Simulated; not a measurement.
# O on a two-dimensional sheet of GeSe of the puckered type: a probe moved over the surface at fixed height, part 2 of 2

How does the energy of O on a two-dimensional sheet of GeSe of the puckered type (4 atoms of substrate and one adsorbate in a 1 × 1 cell) change over two coordinates at once? A grid of runs gives the map.

DFT PBE+D3(BJ), scalar-relativistic, plane waves, PAW. Earlier steps stand in the parts before.

## Step 7: The run at (3/6, 1/6) of the map's two axes

Input file input.yaml:

```yaml
crystal:
  lattice:
    - [4.2351072793, 0.0, 0.0]
    - [0.0, 3.9620833977, 0.0]
    - [0.0, 0.0, 19.7028722899]
  atoms:
    - { symbol: Ge, position: [0.0706158829, 0.25, 0.3304911327] }
    - { symbol: Ge, position: [0.5706158829, 0.75, 0.2076472734] }
    - { symbol: Se, position: [0.4893841171, 0.75, 0.3351223209] }
    - { symbol: Se, position: [0.9893841171, 0.25, 0.2030160852] }
    - { symbol: O, position: [0.9893841171, 0.9166666667, 0.4620073742], spin: 2.0 }
basis:
  ecutwfc: 420
kpoints:
  mp_grid: { grid: [6, 7, 1] }
hamiltonian:
  xc: pbe
  pseudopotentials: { kind: paw, paw: { folder: soft_1 } }
  dispersion: d3bj
scf:
  occupations: { method: gaussian, width: 0.05 }
output:
  forces: true
  eigenvalues: true
  populations: true
magnetization:
  spin_polarized: true
efield:
  axis: 3
  dipole_correction: true
  ramp_width: 0.04
```

On the command line:

```sh
> dft run input.yaml --threads 2 --pin off --max-ram 6144MiB --backend cpu --events-out ev --progress --plain --runs-dir out
```

Log, cut to the lines that bear on the results:

```text
Warning: RAYON_NUM_THREADS=2 ignored (pool sized by the plan → 2); use --threads N
[...]
Pseudopotentials: kind: paw
Pseudopotential: Ge, paw, valence charge 14, recommended cutoff 420 eV (normal), <dir>
Pseudopotential: Se, paw, valence charge 16, recommended cutoff 420 eV (normal), <dir>
Pseudopotential: O, paw, valence charge 6, recommended cutoff 420 eV (normal), <dir>
Functional definition: PBE
[...]
Crystal: 5 atoms, lattice volume = 330.611 Å³
Basis set: ecut = 420 eV, 6443 PW (Γ), exchange–correlation on 60×54×270 points (8 copies of the dense FFT grid, shifted against one another)
Bands: 41, of which v1, the nominal top of the filled ones, is band 33 counted from 1 (32 counted from 0)
Symmetry: 1 space group operations
k-points: 22 of 42 (time reversal used)
[...]
Starting moments: Σ|m| = 2 μB on 1 of 5 sites
[...]
Free energy (F): -20092.272491 eV
[...]
E sigma→0 (E₀):  -20092.271321 eV
Entropy (-TS):   -0.002340 eV (-0.468 meV/atom)
Fermi energy:    -1.797786 eV
Dipole field:    D = -0.126247 V/Å  (p = -0.230663 e·Å, saw-weighted, corrected)
Work function:   Φ+ = 7.1772 eV   Φ− = 4.6897 eV
Levels:          The Fermi level and band energies are counted from a zero that moves with the ramp; work functions are not
[...]
--- Forces (eV/Å), atoms counted from 1 ---
  atom   1  Ge     0.08521891    -0.14655408     0.65116303
  atom   2  Ge    -0.01861895    -0.01011973     0.03498413
  atom   3  Se    -0.00091953    -0.00864181    -0.02575601
  atom   4  Se    -0.04130255    -0.01870628    -0.08818799
  atom   5  O     -0.02438188     0.18401892    -0.57219573
[...]
--- Band table (eV; the first three rows and the last of 44) ---
[...]
--- Löwdin populations: 5 sites ---
  site symbol       q [e]    m [muB]
     0     Ge     13.7277     0.0384
     1     Ge     13.8400     0.0099
     2     Se     16.0042     0.0553
     3     Se     16.0891     0.0767
     4      O      6.1685     1.7549
  spilling = 0.002582 (of n_electrons = 66.000000)
```

It took 2.9 min on 2 threads of Intel Xeon 6975P-C (Granite Rapids), shared host; peak memory 1.4 GiB.

From the log: work function 7.18 eV (top face), 4.69 eV (bottom face); dipole along +c -0.231 e·Å per cell.

## Step 8: Grid point (5/6, 1/6) of the map's two axes

input.yaml, as its differences from that of step 7:

```diff
@@ -10,3 +10,3 @@
     - { symbol: Se, position: [0.9893841171, 0.25, 0.2030160852] }
-    - { symbol: O, position: [0.9893841171, 0.9166666667, 0.4620073742], spin: 2.0 }
+    - { symbol: O, position: [1.3227174505, 0.9166666667, 0.4620073742], spin: 2.0 }
 basis:
```

On the command line:

```sh
> dft run input.yaml --threads 2 --pin off --max-ram 6144MiB --backend cpu --events-out ev --progress --plain --runs-dir out
```

Log, cut to the lines that bear on the results:

```text
[...]
SCF converged after 22 iterations
an eigenvalue changed by more than its tolerance at an iteration that met the thresholds in force, so the SCF went on 1 time: the last check found none over its tolerance
Magnetization: 1.9999 μB (34.0000 up, 32.0000 down)
Absolute magnetization: 2.0605 μB (∫|ρ↑−ρ↓|, with the PAW one-centre terms)
Spin contamination: 0.0113 ħ² per cell (⟨S²⟩ above its minimum at these occupations)
Per-site moments (μB) at R_I (Å): [(0.00618375690005352, 1.0457189376960017), (0.056777619352342594, 1.0457189376960017), (0.07650943529867762, 1.0457189376960017), (0.024736036770424148, 1.0457189376960017), (1.6313503823630728, 1.1056450124349557)]
Free energy (F): -20092.329279 eV
[...]
E sigma→0 (E₀):  -20092.329265 eV
Entropy (-TS):   -0.000028 eV (-0.006 meV/atom)
Fermi energy:    -1.659236 eV
Dipole field:    D = -0.120295 V/Å  (p = -0.219788 e·Å, saw-weighted, corrected)
Work function:   Φ+ = 6.9589 eV   Φ− = 4.5888 eV
Levels:          The Fermi level and band energies are counted from a zero that moves with the ramp; work functions are not
[...]
--- Forces (eV/Å), atoms counted from 1 ---
  atom   1  Ge     0.01927654    -0.15408686     0.64393204
  atom   2  Ge     0.11615840     0.01864344     0.00799485
  atom   3  Se    -0.09735305     0.15681696     0.30384744
  atom   4  Se    -0.09693828    -0.01075088    -0.35515711
  atom   5  O      0.05886080    -0.01062198    -0.60059555
[...]
--- Band table (eV; the first three rows and the last of 44) ---
[...]
--- Löwdin populations: 5 sites ---
  site symbol       q [e]    m [muB]
     0     Ge     13.7518     0.0006
     1     Ge     13.8179     0.1334
     2     Se     15.9662     0.0917
     3     Se     16.1130     0.0355
     4      O      6.1794     1.7366
  spilling = 0.002600 (of n_electrons = 66.000000)
```

Run time: 33 s. Hardware: 2 threads of Intel Xeon 6975P-C (Granite Rapids), shared host; peak memory 0.83 GiB.

Read from this run: gap on the mesh 0.21 eV (a mesh can miss band crossings, so it may be none); dipole along +c -0.220 e·Å per cell.

## Step 9: All points together

24 points were computed, 12 more follow by symmetry. Energies in meV, from the lowest computed point:

```tsv
position of O5 along the second surface vector, from above Se3 ↓, position of O5 along the first surface vector, from above Se3 →	0/6	1/6	2/6	3/6	4/6	5/6
5/6	153	171	178	186	180	130
4/6	177	193	131	66	62	143
3/6	233	233	116	15	0	141
2/6	177	193	131	66	62	143
1/6	153	171	178	186	180	130
0/6	137	154	197	257	232	154
```

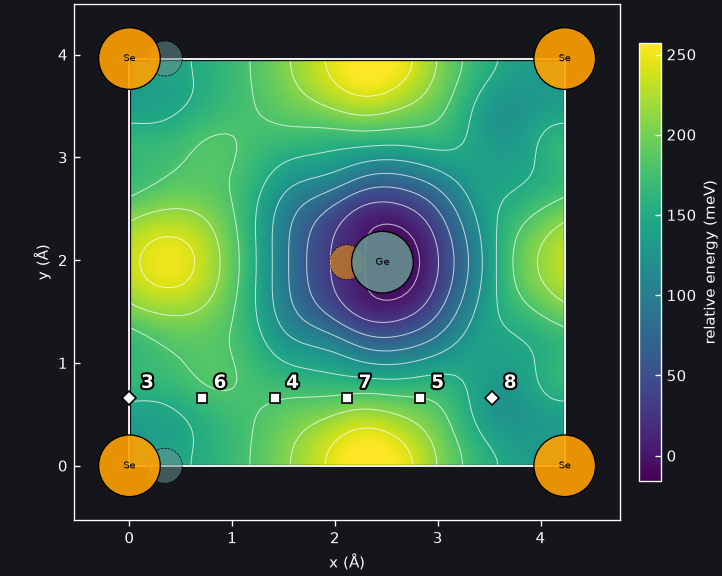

The map; numbers mark the steps of this session that print a point's run. In the figure: a smooth colour map, labelled circles for the atoms of the top layer and small dashed ones for the second layer, the outline of one cell of the plane. Between grid points the surface is interpolated.

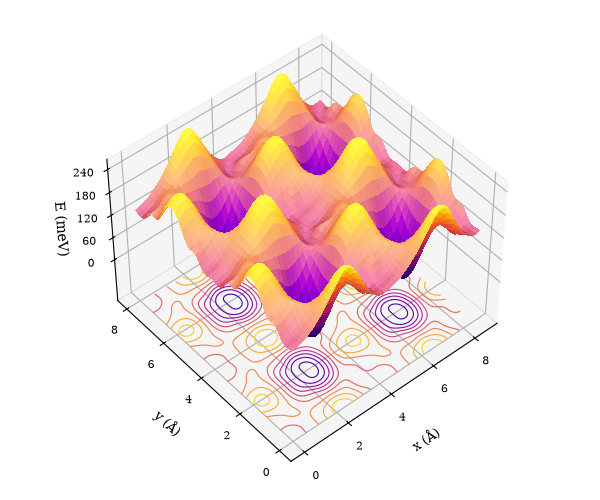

The same map in relief. In the figure: a relief with its contours projected below.

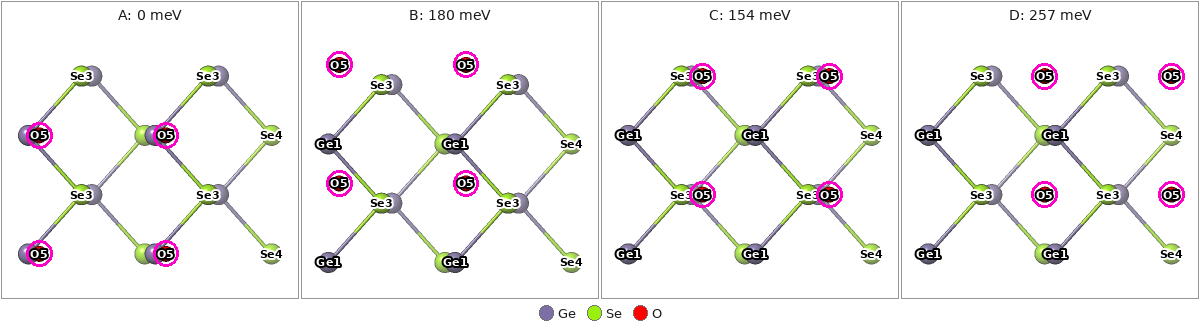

Structures on the grid, at one scale: A at (4/6, 3/6) of the map's two axes; B at (4/6, 1/6) of the map's two axes; C at (1/6, 0/6) of the map's two axes; D at (3/6, 0/6) of the map's two axes. Rings mark the moved atoms.

Geometry at the lowest point:

```xyz
5
Lattice="4.235 0.000 0.000 0.000 3.962 0.000 0.000 0.000 19.703" Properties=species:S:1:pos:R:3 pbc="T T T"
Ge    0.299    0.991    6.512
Ge    2.417    2.972    4.091
Se    2.073    2.972    6.603
Se    4.190    0.991    4.000
O     4.896    4.953    9.103
```

On the same grid, dipole moment (e·Å):

```tsv
position of O5 along the second surface vector, from above Se3 ↓, position of O5 along the first surface vector, from above Se3 →	0/6	1/6	2/6	3/6	4/6	5/6
5/6	−0.233	−0.223	−0.219	−0.231	−0.225	−0.220
4/6	−0.212	−0.215	−0.229	−0.246	−0.240	−0.221
3/6	−0.202	−0.218	−0.242	−0.257	−0.248	−0.236
2/6	−0.212	−0.215	−0.229	−0.246	−0.240	−0.221
1/6	−0.233	−0.223	−0.219	−0.231	−0.225	−0.220
0/6	−0.241	−0.234	−0.217	−0.222	−0.200	−0.227
```

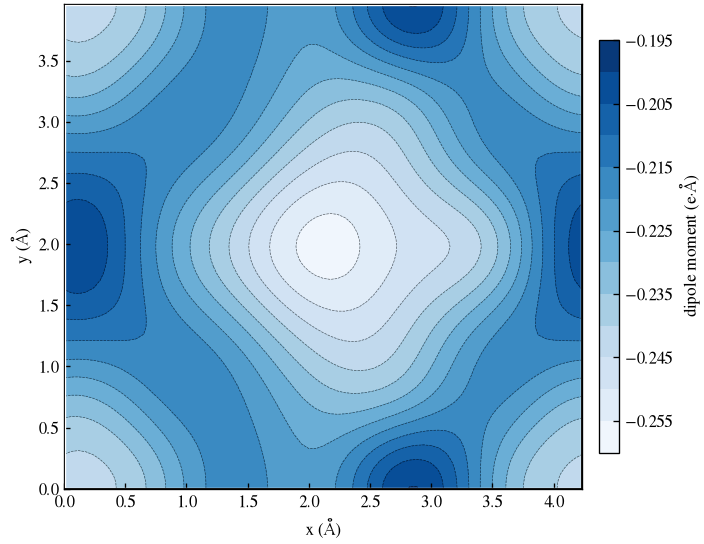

The dipole moment over the grid. Drawn: filled contours, the outline of one cell of the plane. Between grid points the surface is interpolated.

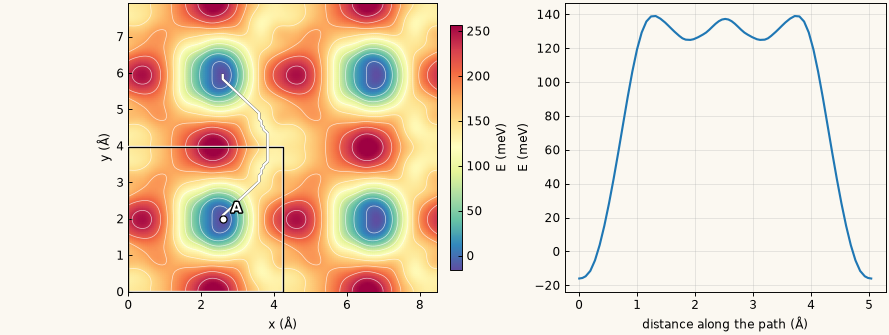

The easiest path on the interpolated surface, from A. In the figure: a smooth colour map, a line along the lowest path, the outline of one cell of the 2 × 2 shown, the energy along the path at the right. Between grid points the surface is interpolated.

## Step 10: Results

The summary covers parts 1 to 2.

| quantity | value |
| --- | --- |
| lowest point | (4/6, 3/6) of the map's two axes [nearest 1 Ge at 2.62 Å] |
| highest computed point | (3/6, 0/6) of the map's two axes, 257 meV above the lowest |
| dipole moment (e·Å) | −0.257 at (3/6, 3/6) of the map's two axes to −0.200 at (4/6, 0/6) of the map's two axes; −0.248 at the lowest point |
| time for all points | 26 min on 2 threads, shared host |

In words: The lowest computed point is at (4/6, 3/6) of the map's two axes [nearest 1 Ge at 2.62 Å]. The highest computed point, (3/6, 0/6) of the map's two axes [nearest 2 Ge and 2 Se at 3.28 Å], lies 257 meV above the lowest. On the interpolated surface the easiest way out of the lowest well to its copy in the next cell or period passes a barrier of about 150 meV. The host is rigid and the atom is kept to this plane, so wells and barriers of the map are not those of diffusion. The gap on the mesh closes on part of the grid.
